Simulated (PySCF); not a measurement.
C4H6ClFO2

```xyz
14

F     0.9926   -0.5334    1.5686
C     1.6621   -0.3440    0.4008
Cl    2.9221    0.8731    0.6601
C     0.6964    0.1249   -0.7219
O    -0.0198    1.2620   -0.3749
C    -1.2330    0.8315    0.2235
C    -1.3784   -0.6370   -0.2234
O    -0.2248   -0.8805   -1.0171
H     2.1333   -1.2966    0.1342
H     1.3038    0.3343   -1.6122
H    -1.1730    0.9169    1.3130
H    -2.0296    1.4751   -0.1529
H    -2.2531   -0.8080   -0.8528
H    -1.3993   -1.3187    0.6327
```

Geometry: GFN2-xTB.

The calculation used PBE0/def2-SVPD, SCF density, gas phase in PySCF.

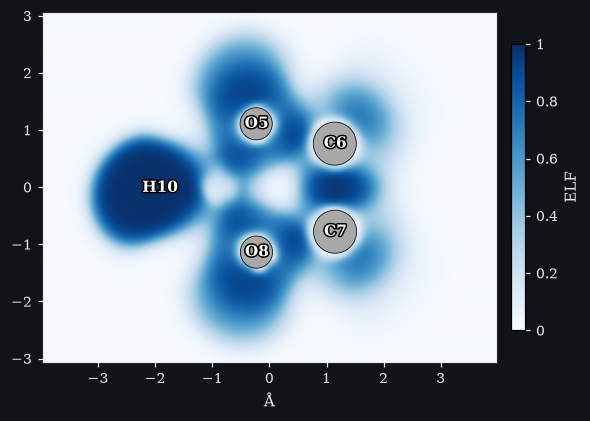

Figure 1. ELF on the plane of atoms C6, C7 and O8. Grey discs cover the atomic cores.

### Interpret the plot.

The section cuts through O, C and H sites.
C–C (1.54 Å): the ELF peaks at about 0.95 between the atoms (a covalent bond).
The ELF also peaks beside O8 and O5, away from the bonds: lone-pair regions.

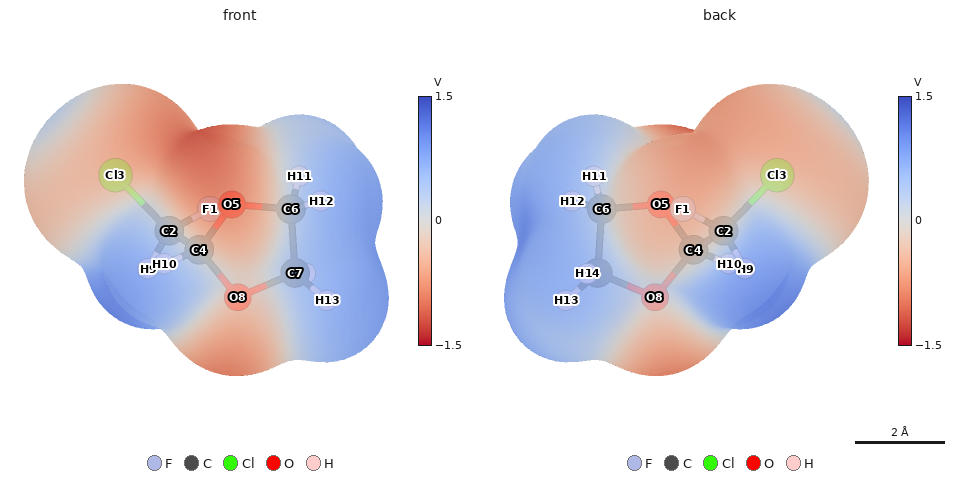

Figure 2. The electrostatic potential painted on the density surface at 0.001 e/bohr³, seen from the front and from behind; the colour scale runs from red (negative) to blue (positive).

### Which sites attract a positive test charge, and which a negative one?

A positive charge is drawn to the negative regions and a negative charge to the positive ones. The most negative region (about −1.2 V) lies over O5, the most positive (about +1.0 V) over the C and H atoms. Cl3 shows a σ-hole: about +0.2 V at the tip opposite its bond, against about −0.5 V on its flanks. O5 is a likely acceptor of a hydrogen bond.

The TDDFT PBE0/def2-SVPD run behind this (14 atoms in its input) took 42 s on one thread of Arm Neoverse V2, with a peak memory of 0.85 GiB. The host was shared, so the time is rough.
